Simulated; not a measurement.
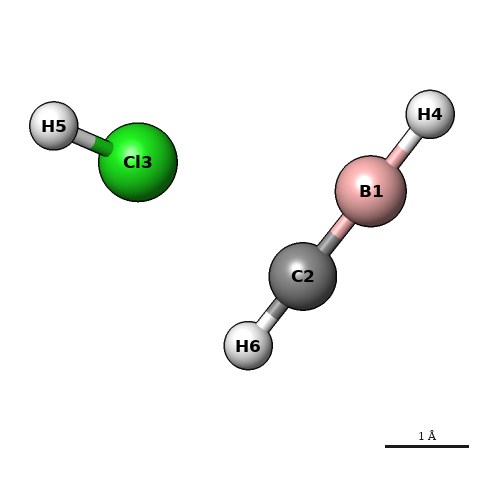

Numbered structure. State: charge −1, singlet. Computed geometry: PBE-D4/def2-SVPD optimisation. No frequency run is at hand to confirm it as a minimum.

List the bonds and their lengths.

```json
{"bond": "B1–C2", "length (Å)": "1.343"}
{"bond": "B1–H4", "length (Å)": "1.201"}
{"bond": "C2–H6", "length (Å)": "1.087"}
{"bond": "Cl3–H5", "length (Å)": "1.341"}
```

Timing: the run behind this (6 atoms in its input) took 26 s of wall time on 2 threads of Arm Neoverse V1. The host was shared with other jobs. The program was a development build.
